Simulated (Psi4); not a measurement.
**CF: single-point calculation**

- system: CF, multiplicity 2
- method: M06-2X/aug-cc-pVDZ, UKS (Psi4 1.11)

The geometry comes from this level: PBE0-D4/def2-TZVP.

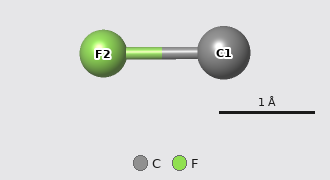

The structure as given in the input (ball-and-stick view, seen at a tilt; atoms are numbered from 1 in the order of the input). Bond lengths as drawn: C–F 1.27 Å.

### Input (calc.inp)
```
memory 1600 mb

molecule m {
  0 2
  C      0.00000000     0.00000000     0.00582036
  F      0.00000000     0.00000000     2.40244662
  units au
  symmetry c1
}

set basis aug-cc-pVDZ
set reference uks
set puream true
set scf_type df
set dft_radial_points 99
set dft_spherical_points 590
set df_basis_scf cc-pvdz-jkfit
set maxiter 100

e_tot = energy('m06-2x')
print_variables()
```

Launched with:
```bash
psi4 -i calc.inp -o calc.out -n 1
```

### Log
```
Psi4 1.11 release

   => Loading Basis Set <=

    Name: AUG-CC-PVDZ
    Role: ORBITAL
    Keyword: BASIS

         ---------------------------------------------------------
                                   SCF
                              UKS Reference
                        1 Threads,   1525 MiB Core
         ---------------------------------------------------------

  ==> Geometry <==

    Molecular point group: c1
    Full point group: C_inf_v

    Geometry (in Bohr), charge = 0, multiplicity = 2:

       Center              X                  Y                   Z               Mass
    ------------   -----------------  -----------------  -----------------  -----------------
         C            0.000000000000     0.000000000000    -1.468852175347    12.000000000000
         F            0.000000000000     0.000000000000     0.927774084653    18.998403162730

  Running in c1 symmetry.

  Rotational constants: A = ************  B =      1.42506  C =      1.42506 [cm^-1]
  Rotational constants: A = ************  B =  42722.36473  C =  42722.36473 [MHz]
  Nuclear repulsion =   22.531673336500951

  Charge       = 0
  Multiplicity = 2
  Electrons    = 15
  Nalpha       = 8
  Nbeta        = 7

  ==> Algorithm <==

  SCF Algorithm Type is DF.
  DIIS enabled.
  MOM disabled.
  Fractional occupation disabled.
  Guess Type is SAD.
  Energy threshold   = 1.00e-06
  Density threshold  = 1.00e-06
  Integral threshold = 1.00e-12

  ==> Primary Basis <==

  Basis Set: AUG-CC-PVDZ
    Blend: AUG-CC-PVDZ
    Number of shells: 18
    Number of basis functions: 46
    Number of Cartesian functions: 50
    Spherical Harmonics?: true
    Max angular momentum: 2

  ==> DFT Potential <==

   => LibXC <=

    Version 7.1.2

   => Composite Functional: M06-2X <=

    Deriv               =              1
    GGA                 =           TRUE
    Meta                =           TRUE

    Exchange Hybrid     =           TRUE
    MP2 Hybrid          =          FALSE

   => Exchange Functionals <=

    1.0000   XC_HYB_MGGA_X_M06_2X

   => Exact (HF) Exchange <=

    0.5400               HF

   => Correlation Functionals <=

    1.0000   XC_MGGA_C_M06_2X

   => LibXC Density Thresholds  <==

    XC_MGGA_C_M06_2X:  1.00E-12
    XC_HYB_MGGA_X_M06_2X:  1.00E-15

   => Molecular Quadrature <=

    Radial Scheme          =       TREUTLER
    Pruning Scheme         =           NONE
    Nuclear Scheme         =       TREUTLER

    Blocking Scheme        =         OCTREE
    BS radius alpha        =              1
    Pruning alpha          =              1
    Radial Points          =             99
    Spherical Points       =            590
    Total Points           =         115235
    Total Blocks           =            934
    Max Points             =            256
    Max Functions          =             46
    Weights Tolerance      =       1.00E-15

   => Loading Basis Set <=

    Name: CC-PVDZ-JKFIT
    Role: JKFIT
    Keyword: DF_BASIS_SCF

  ==> Integral Setup <==

  DFHelper Memory: AOs need 0.003 GiB; user supplied 0.747 GiB.
  SCF_SUBTYPE=INCORE selected. In-core MEM_DF algorithm will be used.
  Using in-core AOs.

  ==> MemDFJK: Density-Fitted J/K Matrices <==

    J tasked:                   Yes
    K tasked:                   Yes
    wK tasked:                   No
    Memory [MiB]:               764
    Algorithm:                 Core
    Schwarz Cutoff:           1E-12
    Mask sparsity (%):       0.0000
    Fitting Condition:        1E-10

   => Auxiliary Basis Set <=

  Basis Set: CC-PVDZ-JKFIT
    Blend: CC-PVDZ-JKFIT
    Number of shells: 48
    Number of basis functions: 140
    Number of Cartesian functions: 162
    Spherical Harmonics?: true
    Max angular momentum: 3

  Cached 100.0% of DFT collocation blocks in 0.371 [GiB].

  Minimum eigenvalue in the overlap matrix is 3.8779260263E-03.
  Reciprocal condition number of the overlap matrix is 9.6723270045E-04.
    Using symmetric orthogonalization.

  ==> Pre-Iterations <==

  SCF Guess: Superposition of Atomic Densities via on-the-fly atomic UHF (no occupation information).

   -------------------------
    Irrep   Nso     Nmo
   -------------------------
     A         46      46
   -------------------------
    Total      46      46
   -------------------------

  ==> Iterations <==

                           Total Energy        Delta E     RMS |[F,P]|

   @DF-UKS iter SAD:  -137.27819413561357   -1.37278e+02   0.00000e+00
   @DF-UKS iter   1:  -137.73939332886795   -4.61199e-01   3.12668e-03 DIIS/ADIIS
   @DF-UKS iter   2:  -137.75040054838001   -1.10072e-02   1.15141e-03 DIIS/ADIIS
   @DF-UKS iter   3:  -137.75124691383351   -8.46365e-04   5.29230e-04 DIIS/ADIIS
   @DF-UKS iter   4:  -137.75143988080060   -1.92967e-04   1.76457e-04 DIIS/ADIIS
   @DF-UKS iter   5:  -137.75147981152094   -3.99307e-05   3.85317e-05 DIIS
   @DF-UKS iter   6:  -137.75148361883774   -3.80732e-06   1.54263e-05 DIIS
   @DF-UKS iter   7:  -137.75148460488123   -9.86043e-07   4.63890e-06 DIIS
   @DF-UKS iter   8:  -137.75148469506166   -9.01804e-08   1.09467e-06 DIIS
   @DF-UKS iter   9:  -137.75148469947206   -4.41040e-09   2.07935e-07 DIIS
  Energy and wave function converged.

  ==> Post-Iterations <==

   Electrons on quadrature grid:
      Nalpha   =    7.9999999625 ; deviation = -3.751e-08
      Nbeta    =    6.9999999639 ; deviation = -3.610e-08
      Ntotal   =   14.9999999264 ; deviation = -7.361e-08

   @Spin Contamination Metric:   3.056671948E-03
   @S^2 Expected:                7.500000000E-01
   @S^2 Observed:                7.530566719E-01
   @S   Expected:                5.000000000E-01
   @S   Observed:                5.000000000E-01

    Orbital Energies [Eh]
    ---------------------

    Alpha Occupied:

       1A    -25.372147     2A    -10.699775     3A     -1.483365
       4A     -0.804451     5A     -0.662257     6A     -0.637300
       7A     -0.491716     8A     -0.274245

    Alpha Virtual:

       9A     -0.060156    10A      0.028184    11A      0.066460
      12A      0.066938    13A      0.069343    14A      0.189847
      15A      0.205020    16A      0.209083    17A      0.240892
      18A      0.359263    19A      0.360955    20A      0.369599
      21A      0.487994    22A      0.488129    23A      0.581854
      24A      0.626604    25A      0.637867    26A      0.650466
      27A      1.013187    28A      1.175161    29A      1.175790
      30A      1.247642    31A      1.252514    32A      1.453738
      33A      1.454676    34A      1.473773    35A      1.473784
      36A      1.495799    37A      1.819074    38A      1.871755
      39A      1.878860    40A      2.030880    41A      3.028028
      42A      4.433010    43A      4.433837    44A      4.534887
      45A      4.541513    46A      4.570487

    Beta Occupied:

       1A    -25.368334     2A    -10.689818     3A     -1.472556
       4A     -0.783128     5A     -0.634551     6A     -0.619378
       7A     -0.445703

    Beta Virtual:

       8A     -0.041369     9A     -0.017326    10A      0.027567
      11A      0.062970    12A      0.074017    13A      0.086421
      14A      0.178561    15A      0.206471    16A      0.209871
      17A      0.250437    18A      0.336274    19A      0.336801
      20A      0.377247    21A      0.479961    22A      0.481879
      23A      0.573067    24A      0.642709    25A      0.655535
      26A      0.659253    27A      1.018972    28A      1.170108
      29A      1.170611    30A      1.253854    31A      1.266831
      32A      1.473141    33A      1.475029    34A      1.476041
      35A      1.486107    36A      1.495986    37A      1.830279
      38A      1.874240    39A      1.889691    40A      2.037542
      41A      3.029377    42A      4.440762    43A      4.440854
      44A      4.534116    45A      4.546350    46A      4.574292

    Final Occupation by Irrep:
              A
    DOCC [     7 ]
    SOCC [     1 ]
    NA   [     8 ]
    NB   [     7 ]

  @DF-UKS Final Energy:  -137.75148469947206

   => Energetics <=

    Nuclear Repulsion Energy =             22.5316733365009512
    One-Electron Energy =                -233.8962124334612440
    Two-Electron Energy =                  81.1321279209267914
    DFT Exchange-Correlation Energy =      -7.5190735234385375
    Empirical Dispersion Energy =           0.0000000000000000
    VV10 Nonlocal Energy =                  0.0000000000000000
    Total Energy =                       -137.7514846994720585

  UHF NO Occupations:
  HONO-2 :    6  A 1.9996482
  HONO-1 :    7  A 1.9992292
  HONO-0 :    8  A 1.0000000
  LUNO+0 :    9  A 0.0007708
  LUNO+1 :   10  A 0.0003518
  LUNO+2 :   11  A 0.0002482
  LUNO+3 :   12  A 0.0001511

Computation Completed

Properties will be evaluated at   0.000000,   0.000000,   0.000000 [a0]

Properties computed using the SCF density matrix

 Multipole Moments:

 ------------------------------------------------------------------------------------
     Multipole            Electronic (a.u.)      Nuclear  (a.u.)        Total (a.u.)
 ------------------------------------------------------------------------------------

 L = 1.  Multiply by 2.5417464519 to convert [e a0] to [Debye]
 Dipole X            :         -0.0000000            0.0000000           -0.0000000
 Dipole Y            :         -0.0000000            0.0000000           -0.0000000
 Dipole Z            :          0.7442486           -0.4631463            0.2811023
 Magnitude           :                                                    0.2811023

 ------------------------------------------------------------------------------------

	total time  =          8 seconds =       0.13 minutes

  Variable Map:
  ----------------------------------------------------------------------------
  "CURRENT ENERGY"              =>    -137.751484699472
  "CURRENT REFERENCE ENERGY"    =>    -137.751484699472
  "DD SOLVATION ENERGY"         =>       0.000000000000
  "DFT FUNCTIONAL TOTAL ENERGY" =>    -137.751484699472
  "DFT TOTAL ENERGY"            =>    -137.751484699472
  "DFT VV10 ENERGY"             =>       0.000000000000
  "DFT XC ENERGY"               =>      -7.519073523439
  "GRID ELECTRONS ALPHA"        =>       7.999999962488
  "GRID ELECTRONS BETA"         =>       6.999999963904
  "GRID ELECTRONS TOTAL"        =>      14.999999926392
  "NUCLEAR REPULSION ENERGY"    =>      22.531673336501
  "ONE-ELECTRON ENERGY"         =>    -233.896212433461
  "PCM POLARIZATION ENERGY"     =>       0.000000000000
  "PE ENERGY"                   =>       0.000000000000
  "SCF ITERATION ENERGY"        =>    -137.751484699472
  "SCF ITERATIONS"              =>       9.000000000000
  "SCF TOTAL ENERGY"            =>    -137.751484699472
  "TWO-ELECTRON ENERGY"         =>      81.132127920927
  "XC GRID RADIAL POINTS"       =>      99.000000000000
  "XC GRID SPHERICAL POINTS"    =>     590.000000000000
  "XC GRID TOTAL POINTS"        =>  115235.000000000000

  Array Variable Map:
  ----------------------------------------------------------------------------
  "CURRENT DIPOLE"              =>      -0.000000000000 ... 0.281102344151 1 by 3
  "SCF DIPOLE"                  =>      -0.000000000000 ... 0.281102344151 1 by 3
  "SCF TOTAL ENERGIES"          =>    -137.278194135614 ... -137.751484699472 1 by 10

    Psi4 run time: 0:00:08.48
```

### Key numbers

| quantity | value |
| --- | --- |
| outcome | converged |
| total energy | −137.751485 hartree |
| basis functions | 46 |
| ⟨S²⟩ | 0.753 |
| dipole moment | 0.71 D |
| hardware | 1 thread of Intel Xeon @ 2.70GHz, 189 GiB of memory available, shared host |
| wall time | 10 s |
| peak memory | 0.59 GiB |
